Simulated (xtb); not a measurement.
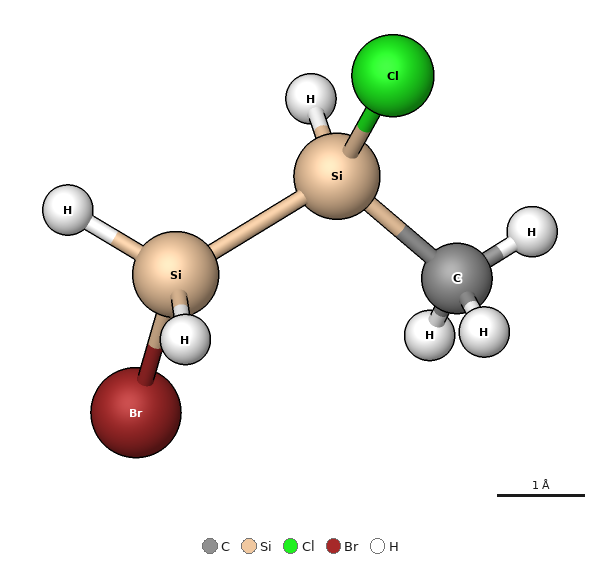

**Figure 1.** The structure (ball-and-stick view, seen at a tilt). Bond lengths as drawn: Br–Si 2.23 Å, Cl–Si 2.04 Å, C–H 1.09 Å, C–Si 1.90 Å, H–Si 1.46 to 1.47 Å and Si–Si 2.32 Å.

Energy and gradient calculation, with input and output: CH6BrClSi2

The run: energy and gradient calculation of CH6BrClSi2, multiplicity 3, SMILES C[SiH](Cl)[SiH2]Br. Method and program: GFN2-xTB (xtb 6.7.1).

The geometry is that of the parent species in another charge or spin state. The geometry comes from this level: GFN2-xTB.

## The input (coord)
```
$coord
     -1.734239459092     -0.227560819927      2.773626622158  c
      1.373263974766      0.096432724140      1.001970585799  si
      3.078439446060      3.390659996371      2.050050489039  cl
      0.761975367972      0.255018540518     -3.328979335663  si
     -1.835283114975     -2.893548642027     -4.400340664759  br
     -1.430031347549     -0.309442652907      4.804496391032  h
     -2.983386221992      1.364004316755      2.405640253910  h
     -2.732128236461     -1.936685818823      2.224661182954  h
      3.075963904837     -1.961819176280      1.748469096810  h
     -0.541349842922      2.460763564965     -4.362035916212  h
      2.966794426617     -0.237822032784     -4.917558705069  h
$end
```

Machine: 1 thread of Intel Xeon (Sapphire Rapids), 256 GiB of memory available, shared host.

Run as:
```bash
xtb coord --gfn 2 --uhf 2 --grad > out.txt
```

## The program's output
```
* xtb version 6.7.1
   ID    Z sym.   atoms
    1    6 c      1
    2   14 si     2, 4
    3   17 cl     3
    4   35 br     5
    5    1 h      6-11

           -------------------------------------------------
          |                Calculation Setup                |
           -------------------------------------------------

          program call               : xtb coord --gfn 2 --uhf 2 --grad
          coordinate file            : coord
          omp threads                :                     1

           -------------------------------------------------
          |                 G F N 2 - x T B                 |
           -------------------------------------------------

      * Hamiltonian:
        H0-scaling (s, p, d)           1.850000    2.230000    2.230000
        zeta-weighting                 0.500000
      * Dispersion:
        s8                             2.700000
        a1                             0.520000
        a2                             5.000000
        s9                             5.000000
      * Repulsion:
        kExp                           1.500000    1.000000
        rExp                           1.000000
      * Coulomb:
        alpha                          2.000000
        third order                    shell-resolved
        anisotropic                    true
        a3                             3.000000
        a5                             4.000000
        cn-shift                       1.200000
        cn-exp                         4.000000
        max-rad                        5.000000

          ...................................................
          :                      SETUP                      :
          :.................................................:
          :  # basis functions                  50          :
          :  # atomic orbitals                  46          :
          :  # shells                           20          :
          :  # electrons                        32          :
          :  max. iterations                   250          :
          :  Hamiltonian                  GFN2-xTB          :
          :  restarted?                      false          :
          :  GBSA solvation                  false          :
          :  PC potential                    false          :
          :  electronic temp.          300.0000000     K    :
          :  accuracy                    1.0000000          :
          :  -> integral cutoff          0.2500000E+02      :
          :  -> integral neglect         0.1000000E-07      :
          :  -> SCF convergence          0.1000000E-05 Eh   :
          :  -> wf. convergence          0.1000000E-03 e    :
          :  Broyden damping             0.4000000          :
          :  net charge                          0          :
          :  unpaired electrons                  2          :
          ...................................................

 iter      E             dE          RMSdq      gap      omega  full diag
   1    -17.2124050 -0.172124E+02  0.683E+00    0.33       0.0  T
   2    -17.2492377 -0.368327E-01  0.509E+00    0.18       1.0  T
   3    -17.2835556 -0.343179E-01  0.439E+00    0.33       1.0  T
   4    -17.3167244 -0.331688E-01  0.257E+00    0.30       1.0  T
   5    -17.3182213 -0.149686E-02  0.214E+00    0.32       1.0  T
   6    -17.3287402 -0.105190E-01  0.929E-01    0.30       1.0  T
   7    -17.3276545  0.108576E-02  0.791E-01    0.31       1.0  T
   8    -17.3293186 -0.166412E-02  0.477E-01    0.32       1.0  T
   9    -17.3296795 -0.360892E-03  0.363E-01    0.33       1.0  T
  10    -17.3298903 -0.210838E-03  0.273E-01    0.34       1.0  T
  11    -17.3300500 -0.159692E-03  0.140E-01    0.34       1.0  T
  12    -17.3300960 -0.459256E-04  0.969E-02    0.34       1.0  T
  13    -17.3300954  0.583793E-06  0.794E-02    0.34       1.0  T
  14    -17.3301036 -0.826810E-05  0.526E-02    0.34       1.0  T
  15    -17.3301074 -0.371843E-05  0.247E-02    0.34       1.2  T
  16    -17.3301084 -0.106114E-05  0.788E-03    0.34       3.8  T
  17    -17.3301085 -0.614789E-07  0.250E-03    0.34      12.1  T
  18    -17.3301085 -0.146003E-07  0.137E-03    0.34      22.0  T
  19    -17.3301085 -0.563981E-08  0.542E-04    0.34      55.6  T
  20    -17.3301085 -0.730360E-09  0.394E-04    0.34      76.5  T

   *** convergence criteria satisfied after 20 iterations ***

         #    Occupation            Energy/Eh            Energy/eV
      -------------------------------------------------------------
         1        2.0000           -1.0665486             -29.0223
       ...           ...                  ...                  ...
        11        2.0000           -0.4508734             -12.2689
        12        2.0000           -0.4490780             -12.2200
        13        2.0000           -0.4308948             -11.7252
        14        2.0000           -0.4274050             -11.6303
        15        2.0000           -0.4187539             -11.3949
        16        1.0000           -0.3870930             -10.5333
        17        0.9986           -0.2287959              -6.2259 (HOMO)
        18        0.0014           -0.2163538              -5.8873 (LUMO)
        19                         -0.1870270              -5.0893
        20                         -0.1806405              -4.9155
        21                         -0.1447003              -3.9375
        22                         -0.1417960              -3.8585
       ...                                ...                  ...
        46                          0.9785987              26.6290
      -------------------------------------------------------------
                  HL-Gap            0.0124421 Eh            0.3386 eV
             Fermi-level           -0.3127491 Eh           -8.5103 eV

 transition dipole moment (au) for excitation:          16          17
     X       Y       Z
  -0.1565  -0.7088   0.3104  total (au/Debye):    0.789   2.007
 dE (eV)             :    4.307
 oscillator strength :  0.93022E-01

 SCC (total)                   0 d,  0 h,  0 min,  0.015 sec
 SCC setup                      ...        0 min,  0.000 sec (  0.704%)
 Dispersion                     ...        0 min,  0.000 sec (  0.312%)
 classical contributions        ...        0 min,  0.000 sec (  0.136%)
 integral evaluation            ...        0 min,  0.002 sec ( 11.054%)
 iterations                     ...        0 min,  0.008 sec ( 51.950%)
 molecular gradient             ...        0 min,  0.003 sec ( 19.697%)
 printout                       ...        0 min,  0.002 sec ( 16.076%)

         :::::::::::::::::::::::::::::::::::::::::::::::::::::
         ::                     SUMMARY                     ::
         :::::::::::::::::::::::::::::::::::::::::::::::::::::
         :: total energy             -17.219432308175 Eh    ::
         :: gradient norm              0.051583436909 Eh/a0 ::
         :: HOMO-LUMO gap              0.338567006982 eV    ::
         ::.................................................::
         :: SCC energy               -17.330081219347 Eh    ::
         :: -> isotropic ES            0.028024262928 Eh    ::
         :: -> anisotropic ES         -0.002310572844 Eh    ::
         :: -> anisotropic XC         -0.012190903812 Eh    ::
         :: -> dispersion             -0.009145850952 Eh    ::
         :: repulsion energy           0.110648911172 Eh    ::
         :: add. restraining           0.000000000000 Eh    ::
         :: total charge               0.000000000007 e     ::
         :::::::::::::::::::::::::::::::::::::::::::::::::::::

           -------------------------------------------------
          |                Property Printout                |
           -------------------------------------------------

    * Orbital Energies and Occupations

         #    Occupation            Energy/Eh            Energy/eV
      -------------------------------------------------------------
         1        2.0000           -1.0665486             -29.0223
       ...           ...                  ...                  ...
         5        2.0000           -0.5842171             -15.8974
         6        2.0000           -0.4957100             -13.4890
         7        2.0000           -0.4935188             -13.4293
         8        2.0000           -0.4663851             -12.6910
         9        2.0000           -0.4585694             -12.4783
        10        2.0000           -0.4541350             -12.3576
        11        2.0000           -0.4508734             -12.2689
        12        2.0000           -0.4490780             -12.2200
        13        2.0000           -0.4308948             -11.7252
        14        2.0000           -0.4274050             -11.6303
        15        2.0000           -0.4187539             -11.3949
        16        1.0000           -0.3870930             -10.5333
        17        0.9986           -0.2287959              -6.2259 (HOMO)
        18        0.0014           -0.2163538              -5.8873 (LUMO)
        19                         -0.1870270              -5.0893
        20                         -0.1806405              -4.9155
        21                         -0.1447003              -3.9375
        22                         -0.1417960              -3.8585
        23                         -0.0797338              -2.1697
        24                         -0.0667542              -1.8165
        25                         -0.0599976              -1.6326
        26                         -0.0265325              -0.7220
        27                         -0.0175119              -0.4765
        28                          0.0129635               0.3528
       ...                                ...                  ...
        46                          0.9785987              26.6290
      -------------------------------------------------------------
                  HL-Gap            0.0124421 Eh            0.3386 eV
             Fermi-level           -0.3127491 Eh           -8.5103 eV

     #   Z          covCN         q      C6AA      α(0)
     1   6 c        3.649    -0.188    24.558     7.119
     2  14 si       3.538     0.412   101.576    19.430
     3  17 cl       0.804    -0.279   107.923    15.892
     4  14 si       3.607     0.362   101.496    19.344
     5  35 br       0.829    -0.230   191.205    22.294
     6   1 h        0.925     0.042     2.421     2.433
     7   1 h        0.925     0.037     2.489     2.467
     8   1 h        0.925     0.045     2.380     2.413
     9   1 h        0.917    -0.048     4.045     3.146
    10   1 h        0.919    -0.069     4.586     3.349
    11   1 h        0.919    -0.084     5.028     3.507

 Mol. C6AA /au·bohr⁶  :       3605.670588
 Mol. C8AA /au·bohr⁸  :     168218.731282
 Mol. α(0) /au        :        101.394814

Wiberg/Mayer (AO) data.
largest (>0.10) Wiberg bond orders for each atom

 ---------------------------------------------------------------------------
     #   Z sym  total        # sym  WBO       # sym  WBO       # sym  WBO
 ---------------------------------------------------------------------------
     1   6 c    3.982 --     8 h    0.991     7 h    0.988     6 h    0.982
                             2 si   0.871
     2  14 si   3.758 --     3 cl   1.015     1 c    0.871     4 si   0.863
                             9 h    0.857
     3  17 cl   1.189 --     2 si   1.015
     4  14 si   3.724 --     5 br   1.050     2 si   0.863    11 h    0.853
                            10 h    0.848
     5  35 br   1.266 --     4 si   1.050
     6   1 h    0.998 --     1 c    0.982
     7   1 h    0.999 --     1 c    0.988
     8   1 h    0.998 --     1 c    0.991
     9   1 h    0.995 --     2 si   0.857
    10   1 h    0.992 --     4 si   0.848
    11   1 h    0.990 --     4 si   0.853
 ---------------------------------------------------------------------------

Topologies differ in total number of bonds
Writing topology from bond orders to xtbtopo.mol

molecular dipole:
                 x           y           z       tot (Debye)
 q only:        0.078      -0.209       0.150
   full:        0.706       0.959       0.990       3.937
molecular quadrupole (traceless):
                xx          xy          yy          xz          yz          zz
 q only:        1.650      -5.301      -1.387      -4.643      -6.525      -0.263
  q+dip:        2.698     -10.264      -3.145      -8.874     -12.116       0.447
   full:        3.115      -9.599      -5.084      -8.813     -11.188       1.969

           -------------------------------------------------
          | TOTAL ENERGY              -17.219432308175 Eh   |
          | GRADIENT NORM               0.051583436909 Eh/α |
          | HOMO-LUMO GAP               0.338567006982 eV   |
           -------------------------------------------------

------------------------------------------------------------------------
------------------------------------------------------------------------
 total:
 *  cpu-time:     0 d,  0 h,  0 min,  0.025 sec
 * ratio c/w:     1.000 speedup
 SCF:
 *  cpu-time:     0 d,  0 h,  0 min,  0.015 sec
 * ratio c/w:     1.000 speedup
```

## Standard error
```
normal termination of xtb
```

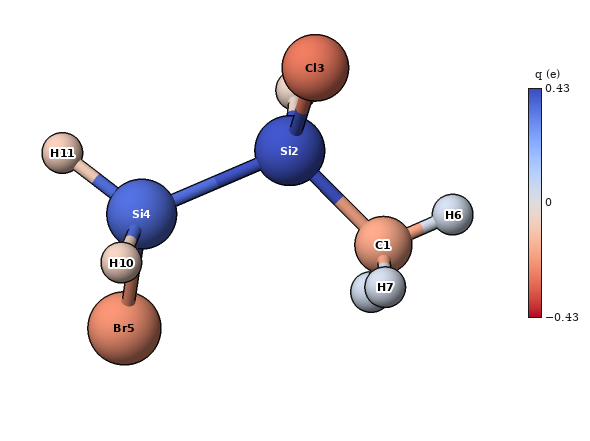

**Figure 2.** Mulliken charges, as the colour of each atom (ball-and-stick view, seen at a tilt; atoms are numbered from 1 in the order of the input). By element: C −0.19, Si +0.36 to +0.41, Cl −0.28, Br −0.23 and H −0.08 to +0.05 e.

## Results in brief

- outcome: converged
- electrons treated: 32
- total energy: −17.219432 hartree
- dispersion energy: −0.009146 hartree
- basis functions: 50
- largest force: 1.716 eV/Å
- dipole moment: 3.94 D
- peak memory: 0.068 GiB
